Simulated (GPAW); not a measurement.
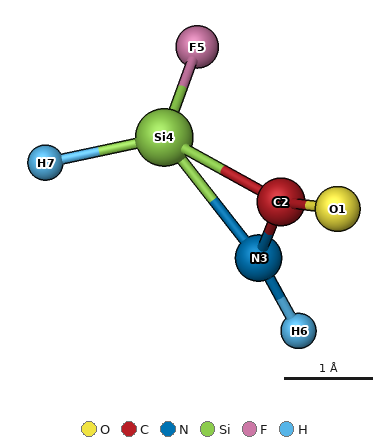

**Figure 1.** The input geometry (ball-and-stick view, seen at a tilt; atoms are numbered from 1 in the order of the input). Bond lengths as drawn: C–N 1.33 Å, C–O 1.18 Å, C–Si 1.89 Å, F–Si 1.59 Å, H–N 1.02 Å, H–Si 1.40 Å and N–Si 1.76 Å.

## Property calculation, with input and output: CH₂FNOSi (part 1 of 2)

CH₂FNOSi, SMILES O=C1N[SiH]1F, computed with optPBE-vdW/sz(dzp), RKS, scalar-relativistic datasets (GPAW 26.7.0).

The atoms were displaced at random from an optimised geometry.

**Input (gs_sp.py)**
```python
import numpy as np
from ase import Atoms
from ase.units import Bohr, Debye
from gpaw import GPAW
from gpaw.utilities.adjust_cell import adjust_cell

positions_bohr = np.array(
              [[  0.220214,  -3.496369,   2.447647],
               [  0.079574,  -1.657398,   1.203451],
               [ -0.555923,   0.774425,   1.343735],
               [  0.578458,   0.301980,  -1.740105],
               [ -1.629103,   0.627803,  -3.756224],
               [ -1.335190,   1.710576,   2.840389],
               [  2.580147,   1.862395,  -2.483280]])
mol = Atoms("OCNSiFHH", positions=positions_bohr * Bohr)
adjust_cell(mol, 4.5, h=0.16)

calculator = GPAW(mode="lcao",
                  h=0.16,
                  xc={"name": "optPBE-vdW", "backend": "libvdwxc"},
                  maxiter=150,
                  occupations={"name": "fermi-dirac", "width": 0.05},
                  basis="sz(dzp)",
                  txt="-")
mol.calc = calculator

energy = mol.get_potential_energy()
print(f"Energy                  {energy:.5f} eV")
dipole = mol.get_dipole_moment() / Debye
print(f"Dipole = {np.linalg.norm(dipole):.3f} D")
homo, lumo = calculator.get_homo_lumo()
print(f"HOMO: {homo:.3f} eV")
print(f"LUMO = {lumo:.3f} eV")
print(f"Gap                     {lumo - homo:.3f} eV")
```

Machine: 1 thread of Arm Neoverse V2, 24 GiB of memory available, shared host.

Command:
```bash
OMP_NUM_THREADS=1 python gs_sp.py
```

**What the program printed**
```
__  _  _
 | _ |_)|_||  |
 |__||  | ||/\| - 26.7.0

units:  Angstrom and eV
cores:  1
OpenMP: False

Versions:
  Python: 3.12.14
  ASE:    3.29.0
  Numpy:  2.5.5
  Scipy:  1.18.1
  Libxc:  7.0.0

        _gpaw.cpython-312-aarch64-linux-gnu.so

Input parameters:
  mode=LCAO(),
  basis={'default': 'sz(dzp)'},
  h=0.16,
  maxiter=150,
  occupations=Occupations(name='fermi-dirac', width=0.05),
  xc=XC(name='optPBE-vdW', backend='libvdwxc')
        .---------------------------.
       /|                           |
      / |                           |
     /  |                           |
    /   |                           |
   /    |                           |
  /     |                           |
 *      |                           |
 |      |                           |
 |      |        H                  |
 |      |        ON                 |
 |      |         C                 |
 |      |          Si H             |
 |      |       F                   |
 |      |                           |
 |      |                           |
 |      .---------------------------.
 |     /                           /
 |    /                           /
 |   /                           /
 |  /                           /
 | /                           /
 |/                           /
 *---------------------------*

Atoms  # Å, Bohr magnetons
|   | symbol |        x |        y |        z |    initial magnetic moments |
|---|--------|----------|----------|----------|-----------------------------|
| 0 |      O | 5.624897 | 4.662132 | 7.937559 | ( 0.0000,  0.0000,  0.0000) |
| 1 |      C | 5.550473 | 5.635274 | 7.279158 | ( 0.0000,  0.0000,  0.0000) |
| 2 |      N | 5.214183 | 6.922139 | 7.353393 | ( 0.0000,  0.0000,  0.0000) |
| 3 |     Si | 5.814471 | 6.672132 | 5.721496 | ( 0.0000,  0.0000,  0.0000) |
| 4 |      F | 4.646280 | 6.844550 | 4.654611 | ( 0.0000,  0.0000,  0.0000) |
| 5 |      H | 4.801812 | 7.417529 | 8.145389 | ( 0.0000,  0.0000,  0.0000) |
| 6 |      H | 6.873720 | 7.497868 | 5.328224 | ( 0.0000,  0.0000,  0.0000) |

Unit cell  # Å
| periodic |         x |         y |         z |   lengths |    angles |
|----------|-----------|-----------|-----------|-----------|-----------|
|       no | 11.520000 |  0.000000 |  0.000000 | 11.520000 | 90.000000 |
|       no |  0.000000 | 12.160000 |  0.000000 | 12.160000 | 90.000000 |
|       no |  0.000000 |  0.000000 | 12.800000 | 12.800000 | 90.000000 |

Number of symmetries: 1
Symmetry operations  # r_c * U_cc + t_c -> r_c
|   | kind |            matrix            |
|---|------|------------------------------|
| 0 |  E   |  1, 0, 0,  0, 1, 0,  0, 0, 1 |

BZ-sampling:
  Number of BZ points: 1
  Number of IBZ points: 1

  Monkhorst-Pack size: [1, 1, 1]
  Monkhorst-Pack shift: [0, 0, 0]

K-points  # in reciprocal-cell coordinates
|   |                                coordinates |     weight |
|---|--------------------------------------------|------------|
| 0 | (  0.00000000,   0.00000000,   0.00000000) | 1.00000000 |

basis functions: 22
Spin-components: 1 (collinear spins)
Bands:           21
Projectors:      31
Spin-degeneracy: 2
Datatype:        <class 'float'>

  Storage: CPU
  Wave functions: 3_696 bytes (3_696 per core)

Parallelization:
  kpt:    1
  domain: 1
  band:   1

Density:
  Valence electrons: 28.0
  Components: 1
  Grid points: [72 76 80]
  Charge: 0.0  # |e|

Potential:
  Grid points: [72 76 80]

species:
  O:
    name:    Oxygen
    Z:       8.0
    valence: 6
    core:    2
    charge:  0.0  # [|e|]
    file:    O.PBE.gz
    compensation charges:
      type: gauss
      rc: 0.21  # [Å]
      lmax: 2
    cutoffs:
      filter: 1.17  # [Å]
      core: 0.83  # [Å]
    projectors
    | kind |    occ | energy [eV] | rcut [Å] |
    |------|--------|-------------|----------|
    |   2s |  2.000 |     -23.961 |    0.688 |
    |   2p |  4.000 |      -9.029 |    0.598 |
    |    s |        |       3.251 |    0.688 |
    |    p |        |      18.182 |    0.598 |
    |    d |        |       0.000 |    0.619 |

    LCAO basis set for O:
      Name: sz(dzp)
      File: O.dzp.basis.gz
      Number of radial functions: 2
      Number of spherical harmonics: 4
        l=0, rc=4.3438 Bohr: 2s-sz confined orbital
        l=1, rc=5.3906 Bohr: 2p-sz confined orbital
      Number of RI-basis functions 0

  C:
    name:    Carbon
    Z:       6.0
    valence: 4
    core:    2
    charge:  0.0  # [|e|]
    file:    C.PBE.gz
    compensation charges:
      type: gauss
      rc: 0.20  # [Å]
      lmax: 2
    cutoffs:
      filter: 1.14  # [Å]
      core: 1.14  # [Å]
    projectors
    | kind |    occ | energy [eV] | rcut [Å] |
    |------|--------|-------------|----------|
    |   2s |  2.000 |     -13.751 |    0.635 |
    |   2p |  2.000 |      -5.284 |    0.635 |
    |    s |        |      13.461 |    0.635 |
    |    p |        |      21.927 |    0.635 |
    |    d |        |       0.000 |    0.635 |

    LCAO basis set for C:
      Name: sz(dzp)
      File: C.dzp.basis.gz
      Number of radial functions: 2
      Number of spherical harmonics: 4
        l=0, rc=5.5469 Bohr: 2s-sz confined orbital
        l=1, rc=6.6719 Bohr: 2p-sz confined orbital
      Number of RI-basis functions 0

  N:
    name:    Nitrogen
    Z:       7.0
    valence: 5
    core:    2
    charge:  0.0  # [|e|]
    file:    N.PBE.gz
    compensation charges:
      type: gauss
      rc: 0.18  # [Å]
      lmax: 2
    cutoffs:
      filter: 1.11  # [Å]
      core: 0.96  # [Å]
    projectors
    | kind |    occ | energy [eV] | rcut [Å] |
    |------|--------|-------------|----------|
    |   2s |  2.000 |     -18.583 |    0.603 |
    |   2p |  3.000 |      -7.089 |    0.529 |
    |    s |        |       8.629 |    0.603 |
    |    p |        |      20.123 |    0.529 |
    |    d |        |       0.000 |    0.577 |

    LCAO basis set for N:
      Name: sz(dzp)
      File: N.dzp.basis.gz
      Number of radial functions: 2
      Number of spherical harmonics: 4
        l=0, rc=4.8594 Bohr: 2s-sz confined orbital
        l=1, rc=6.0625 Bohr: 2p-sz confined orbital
      Number of RI-basis functions 0

  Si:
    name:    Silicon
    Z:       14.0
    valence: 4
    core:    10
    charge:  0.0  # [|e|]
    file:    Si.PBE.gz
    compensation charges:
      type: gauss
      rc: 0.33  # [Å]
      lmax: 2
    cutoffs:
      filter: 1.86  # [Å]
      core: 2.06  # [Å]
    projectors
    | kind |    occ | energy [eV] | rcut [Å] |
    |------|--------|-------------|----------|
    |   3s |  2.000 |     -10.812 |    1.058 |
    |   3p |  2.000 |      -4.081 |    1.058 |
    |    s |        |      16.399 |    1.058 |
    |    p |        |      23.130 |    1.058 |
    |    d |        |       0.000 |    1.058 |

    LCAO basis set for Si:
      Name: sz(dzp)
      File: Si.dzp.basis.gz
      Number of radial functions: 2
      Number of spherical harmonics: 4
        l=0, rc=6.8594 Bohr: 3s-sz confined orbital
        l=1, rc=9.0625 Bohr: 3p-sz confined orbital
      Number of RI-basis functions 0

  F:
    name:    Fluorine
    Z:       9.0
    valence: 7
    core:    2
    charge:  0.0  # [|e|]
    file:    F.PBE.gz
    compensation charges:
      type: gauss
      rc: 0.20  # [Å]
      lmax: 2
    cutoffs:
      filter: 1.14  # [Å]
      core: 0.74  # [Å]
    projectors
    | kind |    occ | energy [eV] | rcut [Å] |
    |------|--------|-------------|----------|
    |   2s |  2.000 |     -29.898 |    0.635 |
    |   2p |  5.000 |     -11.110 |    0.635 |
    |    s |        |      -2.687 |    0.635 |
    |    p |        |      16.102 |    0.635 |
    |    d |        |       0.000 |    0.635 |

    LCAO basis set for F:
      Name: sz(dzp)
      File: F.dzp.basis.gz
      Number of radial functions: 2
      Number of spherical harmonics: 4
        l=0, rc=3.8594 Bohr: 2s-sz confined orbital
        l=1, rc=4.8750 Bohr: 2p-sz confined orbital
      Number of RI-basis functions 0

  H:
    name:    Hydrogen
    Z:       1.0
    valence: 1
    core:    0
    charge:  0.0  # [|e|]
    file:    H.PBE.gz
    compensation charges:
      type: gauss
      rc: 0.15  # [Å]
      lmax: 2
    cutoffs:
      filter: 0.85  # [Å]
      core: 0.53  # [Å]
    projectors
    | kind |    occ | energy [eV] | rcut [Å] |
    |------|--------|-------------|----------|
    |   1s |  1.000 |      -6.494 |    0.476 |
    |    s |        |      20.717 |    0.476 |
    |    p |        |       0.000 |    0.476 |

    LCAO basis set for H:
      Name: sz(dzp)
      File: H.dzp.basis.gz
      Number of radial functions: 1
      Number of spherical harmonics: 1
        l=0, rc=6.4219 Bohr: 1s-sz confined orbital
      Number of RI-basis functions 0

Reference energy: -15175.607281  # eV

eigensolver:
  <gpaw.new.lcao.eigensolver.LCAOEigensolver object at 0xf703f084f4a0>
density mixing:
  MSR1-Mixer
  Pratt-step length: 0.05
  Maximum mixing coefficient: 0.75
  Old densities: 10
  SVD Regularization: 0.005
  Good broyden scale: 1.0
  Trust region scale: 1.0
  Backstep threshold: 4.0
  History deletion threshold: 6.0
  Fourier metric: weight=20.0, sigma=0.015

occupation numbers:
  Fermi-Dirac:
    width: 0.0500  # eV

FastPoissonSolver using
    Stencil: 6*3+1=19 point O(h^6) finite-difference Laplacian
    FFT axes: []
    FST axes: [np.int64(0), np.int64(1), np.int64(2)]

xc functional:
  name: vdW-optPBE with libvdwxc
  Mode: serial
  Semilocal: GGA_X_OPTPBE_VDW+LDA_C_PW with 2 nearest neighbor stencil
  Corresponding non-local functional: vdW-DF
  Local blocksize: 144 x 152 x 160
  PAW datasets: PBE
interpolation: tri-quintic # 5. degree polynomial
```

Cost: the GPAW run behind this (7 atoms in its input) took 49 s on one thread of Arm Neoverse V2. The machine was shared with other jobs.
